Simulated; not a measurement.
# Single-point calculation, with input and output: Te

System: Te (P3₁21, 3 atoms in the cell).
Method: DFT r2SCAN, scalar-relativistic, plane waves, PAW, no spin polarisation.

It belongs to a series of runs on one base structure; here: bands on a fine mesh, Fermi surface. Figures and captions count atoms from 1; the log counts them from 0 in places.

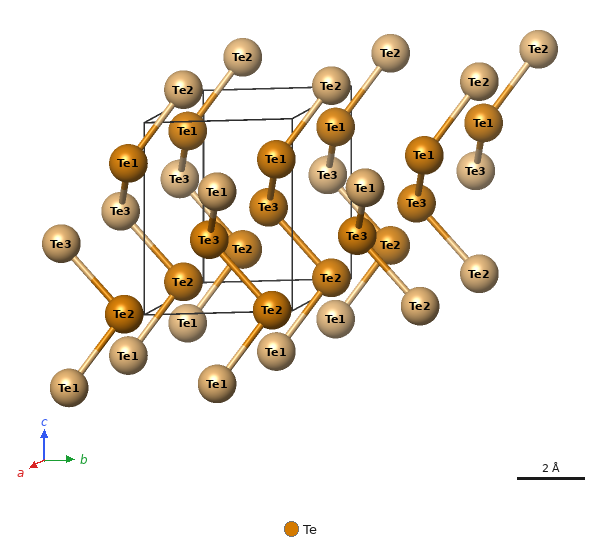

**Figure 1.** The structure as given in the input (ball-and-stick view of the cell of the calculation, repeated 2 × 2 × 1, seen slightly off an axis; neighbours outside the cell are drawn fainter; atoms are numbered from 1 in the order of the input). Near neighbours in the crystal (not all of them lie inside the picture): Te has 2 Te at 2.85 Å.

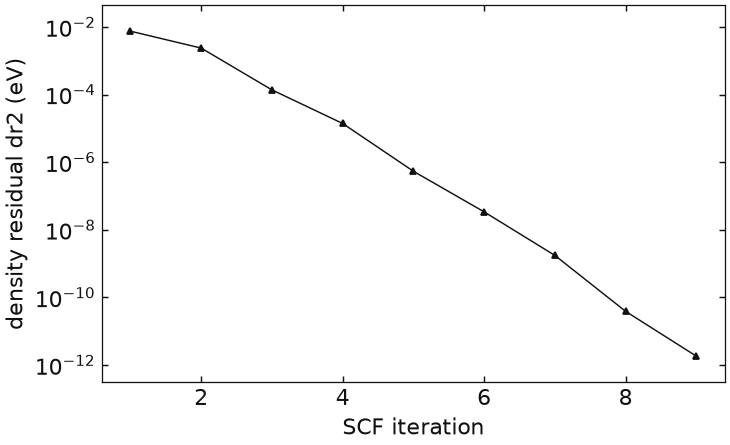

**Figure 2.** Convergence of the self-consistent field: density residual dr2 against the SCF iteration. The residual falls at every step.

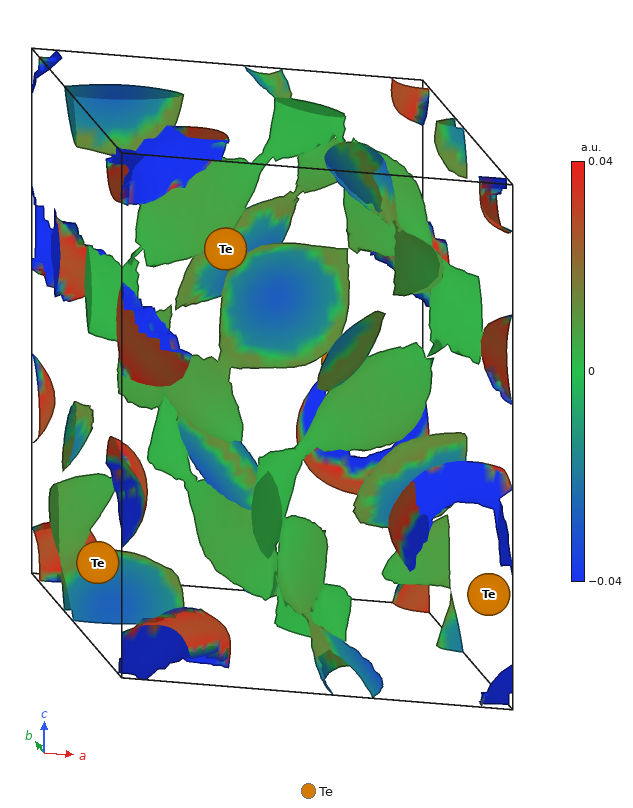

**Figure 3.** Non-covalent interaction (NCI) plot: the surface where the reduced density gradient is 0.5, for densities under 0.05 a.u., coloured by sign(λ₂)ρ; seen slightly off an axis. The outline is the cell set on symmetry axes. The fields are those of the smooth PAW valence density.

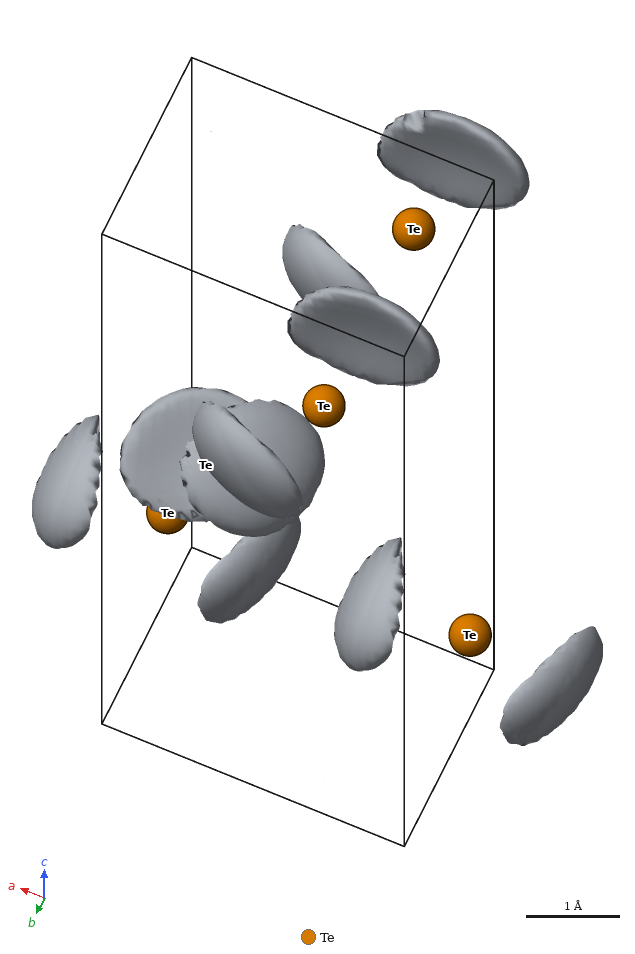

**Figure 4.** Isosurface of the electron localisation function at 0.7 (grey), seen at an oblique angle. Core shells and regions of very low density are left out. Sticks mark near contacts. The outline is the cell set on symmetry axes. Values along the shortest contacts: Te–Te (2.85 Å): the ELF peaks at about 0.65 between the atoms.

The input and output of the run follow.

## The input
```yaml
crystal:
  lattice:
    - [4.4582840821, 0.0, 0.0]
    - [-2.229142041, 3.8609872723, 0.0]
    - [0.0, 0.0, 5.9212026498]
  atoms:
    - { symbol: Te, position: [0.2655977916, 0.0, 0.8333333333] }
    - { symbol: Te, position: [0.0, 0.2655977916, 0.1666666667] }
    - { symbol: Te, position: [0.7344022084, 0.7344022084, 0.5] }
basis:
  ecutwfc: 500
  ecutrho_ratio: 4
kpoints:
  mp_grid: { grid: [8, 8, 6] }
hamiltonian:
  xc: r2scan
scf:
  occupations: { method: gaussian, width: 0.05 }
output:
  forces: true
  stress: true
  eigenvalues: true
  eigenstates:
    nscf_kmesh: { grid: [16, 16, 10] }
    de_dk: true
    e_range: [-2.5, 3.094022425339]
  write_density: true
  write_potential: true
  elf: true
  volumetric_format: npy
```

Launch command:
```bash
dft run input.yaml --threads 4 --pin off --max-ram 9216MiB --backend cpu --events-out ev --progress --plain --runs-dir out
```

## The program's output
```
Engine: dft, x86_64-unknown-linux-gnu
Pseudopotentials: kind: paw
Pseudopotential: Te, paw, valence charge 16, recommended cutoff 500 eV (meta_gga), Te.paw
Functional definition: r2SCAN
  parameter k0 = 0.174
  parameter k1 = 0.065
  parameter a1 = 4.9479
  exchange = r2scan_x(k0 = k0, k1 = k1, a1 = a1)
  correlation = r2scan_c
Crystal: 3 atoms, lattice volume = 101.924 Å³
Basis set: ecut = 500 eV, 2595 PW (Γ), exchange–correlation on 144×144×180 points (64 copies of the dense FFT grid, shifted against one another)
Bands: 29, of which v1, the nominal top of the filled ones, is band 24 counted from 1 (23 counted from 0)
Symmetry: 6 space group operations
Space group: P3121 (ITA 152), of the structure as read, at distance tolerance 4.7e-5 Å
k-points: 50 of 384 (time reversal used)
Non-local potential: Te, projectors of the file, l = 0: 2, l = 1: 2, l = 2: 2, l = 3: 2
PAW form: soft (Blöchl's): semilocal exchange-correlation on the pseudo side does not see the compensation charge
PAW frozen core: Te, regenerated for the run's functional (the file was generated under x = pbe(κ = 0.804, μ = 0.2195149727645171), c = pbe(β = 0.06672455060314922))
PAW one-centre angular grid: Te, 590 points (default); XC on 160 Gauss nodes
Initial density: superposition of atomic densities (neutral atoms: chi_scale 0, normalization atom), corrected by the library's trained network
Initial wavefunctions: pseudopotential atomic-orbital guess
Functional: x = r2scan, c = r2scan; τ floored in thin density (d = 2e-4 eV/Å³)
SCF iter   1: F=—  HF=-20984.430517 eV  |F-HF|=—  |Δ(HF+E_count)|=         —  Δρ=3.15e-3  dr2=7.52e-3  dr2_τ=2.86e-3  ethr=1.77e-3  ⟨swp⟩=7.6  Hψ=6868  notcnv=0
preconditioner: auto → Resta (q_TF=auto, 2.406 Å⁻¹)  ε∞=3.9  [insulator: Δε(μ)=0.578 eV  Ē_g=9.149 eV  σ=0.050 eV  W_gap=1.00  n_scr=22 (ndim 8)  ℏωp=15.6 eV  f_vac=0.028  D(μ)=0.00/eV (n_scr^D=0)  ε∞_Penn≈3.9]
SCF iter   2: F=—  HF=-20984.443028 eV  |F-HF|=—  |Δ(HF+E_count)|=   1.25e-2  Δρ=1.92e-3  dr2=2.38e-3  dr2_τ=3.82e-5  ethr=1.57e-5  ⟨swp⟩=2.5  Hψ=2879  notcnv=0  defer=50
SCF iter   3: F=—  HF=-20984.444572 eV  |F-HF|=—  |Δ(HF+E_count)|=   1.54e-3  Δρ=4.74e-4  dr2=1.38e-4  dr2_τ=1.53e-5  ethr=4.96e-6  ⟨swp⟩=2.0  Hψ=2679  notcnv=0  defer=50
SCF iter   4: F=—  HF=-20984.444533 eV  |F-HF|=—  |Δ(HF+E_count)|=   3.94e-5  Δρ=1.46e-4  dr2=1.40e-5  dr2_τ=4.05e-7  ethr=2.87e-7  ⟨swp⟩=2.0  Hψ=2600  notcnv=0  defer=50
SCF iter   5: F=—  HF=-20984.444546 eV  |F-HF|=—  |Δ(HF+E_count)|=   1.36e-5  Δρ=2.49e-5  dr2=5.40e-7  dr2_τ=1.93e-8  ethr=2.92e-8  ⟨swp⟩=2.0  Hψ=2600  notcnv=0  defer=50
SCF iter   6: F=—  HF=-20984.444546 eV  |F-HF|=—  |Δ(HF+E_count)|=   5.18e-8  Δρ=5.13e-6  dr2=3.40e-8  dr2_τ=1.51e-9  ethr=1.12e-9  ⟨swp⟩=2.0  Hψ=2600  notcnv=0  defer=50
SCF iter   7: F=—  HF=-20984.444546 eV  |F-HF|=—  |Δ(HF+E_count)|=   3.71e-9  Δρ=1.49e-6  dr2=1.75e-9  dr2_τ=4.65e-11  ethr=7.08e-11  ⟨swp⟩=2.0  Hψ=2600  notcnv=0  defer=50
SCF iter   8: F=—  HF=-20984.444546 eV  |F-HF|=—  |Δ(HF+E_count)|=  9.24e-10  Δρ=2.10e-7  dr2=3.88e-11  dr2_τ=1.08e-12  ethr=3.65e-12  ⟨swp⟩=2.0  Hψ=2553  notcnv=0  defer=50
SCF iter   9: F=-20984.444546 eV  HF=-20984.444546 eV  |F-HF|=1.09e-11  |Δ(HF+E_count)|=  5.09e-11  Δρ=4.31e-8  dr2=1.83e-12  dr2_τ=3.31e-14  ethr=1.00e-12  ⟨swp⟩=11.7  Hψ=7400  notcnv=0
SCF 1 converged in 9 iterations: F = -20984.444546 eV  dr2 = 1.83e-12
  greatest PAW one-centre occupation: 0.997 electrons in one spin orbital (limit 2), on the Te atom at site 0 (counted from 0), in its partial waves of l = 2
NSCF: frozen V_eff on 264 k-points
SCF converged after 9 iterations
Free energy (F): -20984.444546 eV
Harris-Foulkes:  -20984.444546 eV  (|F-HF|=1.09e-11)
Internal energy: -20984.444546 eV  (E = F + TS)
E sigma→0 (E₀):  -20984.444546 eV
Fermi energy:    8.891863 eV
--- Per-component energies (eV) ---
  E_band       = -837.560406
  E_kinetic    = 539.453978
  E_local      = -3836.977936  (includes V_loc(G=0)·N_el)
  E_nonlocal   = -931.597600
  E_hartree    = 2438.839917
  E_xc         = -344.663487
  E_vxc        = -333.957849  (∫ρ·V_xc dr)
  E_paw        = -14058.382408  (= ΣΔE_a)
  E_vpaw       = -1172.644298  (= ΣTr[D̂ρ^β])
  E_aug_tail   = -0.000110  (compensation charges beyond the density's cutoff)
  E_vtau       = 20.483592  (kinetic-family band-sum trace: ∫τ·v_τ [+ j·A + Jᵃ·Aᵃ] dr)
  E_ewald      = -4791.971466
  E_core_change = 0.854566  (= ΣΔE_core)
  E_smearing   = -0.000000  (= −TS)
  E_closure    = 0.000000  (closes the sum)
  Σ components = -20984.444546   (vs F -20984.444546, Δ=0.00e0)
--- Forces (eV/Å), atoms counted from 1 ---
  atom   1  Te    -0.00047778     0.00000000    -0.00000000
  atom   2  Te     0.00023889    -0.00041377    -0.00000000
  atom   3  Te     0.00023889     0.00041377     0.00000000
  max |Σ_I F_I| component: 6.94e-18 eV/Å
--- Stress (GPa, compression-positive) ---
        1.186628       0.000000       0.000000
        0.000000       1.186628       0.000000
        0.000000       0.000000       1.319045
  P = ⅓ Tr σ = 1.2308 GPa (12.308 kbar)
--- Band table (eV; the first three rows and the last of 50) ---
  k-point 0: bands = ["-29.7313", "-29.7313", "-29.6729", "-29.6686", "-29.6686", "-29.5924", "-29.5170", "-29.5132", "-29.5132", "-29.4770", "-29.4749", "-29.4749", "-29.4522", "-29.4242", "-29.4242", "-5.5989", "-2.0601", "-2.0601", "5.3475", "5.7053", "5.7053", "6.8528", "6.8528", "7.7206", "9.7433", "9.7433", "10.3817", "13.9633", "13.9633"]
  k-point 1: bands = ["-29.7447", "-29.7147", "-29.6744", "-29.6740", "-29.6605", "-29.5987", "-29.5172", "-29.5159", "-29.5099", "-29.4768", "-29.4760", "-29.4743", "-29.4490", "-29.4250", "-29.4249", "-5.4920", "-3.0595", "-1.0225", "5.2361", "5.4085", "5.9190", "6.9201", "6.9706", "7.6996", "9.5670", "9.5977", "10.1418", "13.6386", "14.5722"]
  k-point 2: bands = ["-29.7532", "-29.6980", "-29.6780", "-29.6777", "-29.6491", "-29.6144", "-29.5176", "-29.5174", "-29.5071", "-29.4773", "-29.4761", "-29.4745", "-29.4415", "-29.4279", "-29.4260", "-5.1734", "-3.9376", "-0.1240", "4.6695", "5.5694", "5.9075", "7.0613", "7.2291", "7.6275", "9.2999", "9.3476", "9.6719", "13.2039", "14.3508"]
  k-point 49: bands = ["-29.7549", "-29.6832", "-29.6826", "-29.6759", "-29.6320", "-29.6315", "-29.5196", "-29.5189", "-29.5038", "-29.4828", "-29.4731", "-29.4723", "-29.4472", "-29.4464", "-29.4089", "-3.7792", "-3.6321", "-1.7294", "3.0122", "3.5624", "3.5842", "7.3857", "8.0315", "8.5911", "9.2742", "10.1407", "10.3881", "14.4597", "15.0511"]
--- Fermi surface from the table of eigenstates not read: on its mesh, or on one of the eight of every second point, the electrons fill whole bands (an insulator's do; a metal wants a denser output.eigenstates.nscf_kmesh) ---
```

## Summary

- outcome: converged
- space group (tolerance 0.01 Å): P3₁21 (152)
- electrons treated: 48
- free energy: −20984.4445 eV
- Fermi energy: 8.892 eV
- gap on the k-point mesh: 0.59 eV
- pressure: 1.23 GPa
- largest force (length of the vector): under 0.001 eV/Å
- hardware: 4 threads of Intel Xeon (Granite Rapids), 32 GiB of memory available, shared host
- wall time: 18 s (CPU time 67 s)
- peak memory: 0.98 GiB
